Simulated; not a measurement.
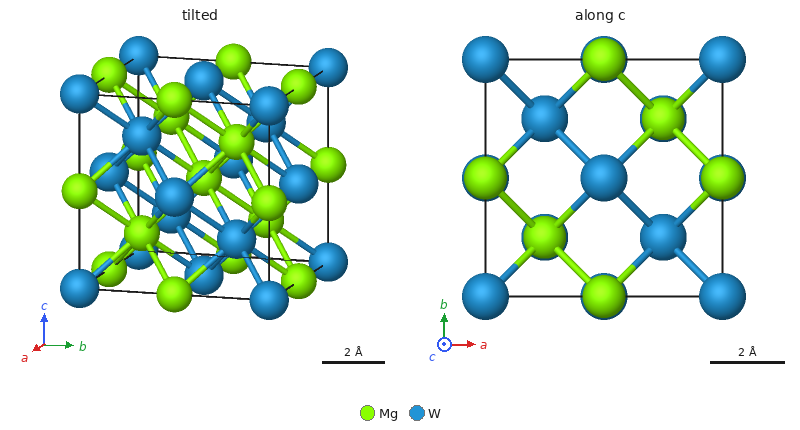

Crystal structure, ball-and-stick style, seen slightly off an axis and along the c axis. The wireframe shows the conventional unit cell. Cell: a = 6.47 Å, b = 6.47 Å, c = 6.47 Å, α = 90.00°, β = 90.00°, γ = 90.00°.

The structure comes from a structure type filled with these elements by a generator (whether the compound takes this form wasn't checked). Earlier steps of the study may have refined or changed the cell and positions. The program was used for an electronic-structure calculation on it.

What can be read from this drawing?

Answer. The stoichiometry is MgW. The structure has Fd-3m (No. 227) symmetry and a face-centred cubic lattice. The cell holds 16 atoms (8 Mg, 8 W), Z = 8. Each Mg is bonded to four Mg and four W in a cubic arrangement (about 2.8 Å to Mg, 2.8 Å to W). Each W atom is coordinated by four Mg and four W in a cubic arrangement (about 2.8 Å to Mg, 2.8 Å to W). The bonds build a three-dimensional framework.

The calculation used an electronic-structure code, DFT PBE, scalar-relativistic, plane waves, PAW, with plane waves up to 420 eV, k-points about 0.14 Å⁻¹ apart, Gaussian smearing of 0.1 eV, no spin polarisation.

What is the electronic character?

Answer. A metal: bands cross the Fermi level.

How charged are the atoms, by the Bader scheme?

Answer. Mg +1.49 e; W -1.49 e.

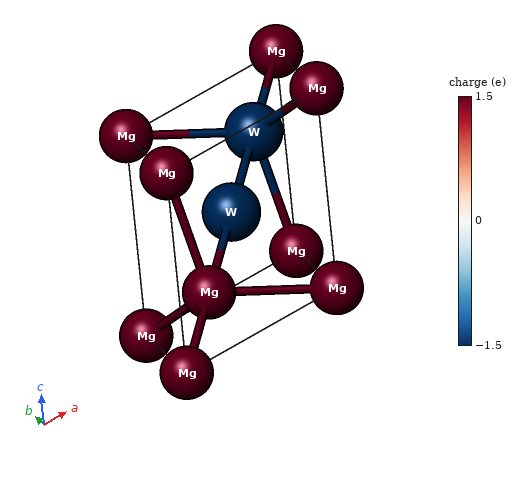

The atoms coloured by those charges. The run's cell of 4 atoms is drawn, so axes and origin can differ from the first picture.

Can this geometry be taken as optimised?

Answer. Yes. All forces vanish to within 0.01 eV/Å. The pressure is 0.0 GPa, close to zero.

The PBE single point behind this (4 atoms in its input) needed 47 s of wall time on one thread of Intel Xeon Platinum 8488C (Sapphire Rapids), with a peak memory of 0.48 GiB. Command: `dft run input.yaml --threads 1 --pin off --max-ram 2048MiB --backend cpu --events-out ev --progress --plain --runs-dir out`. The host was shared, so the time is rough. The program was a development build.
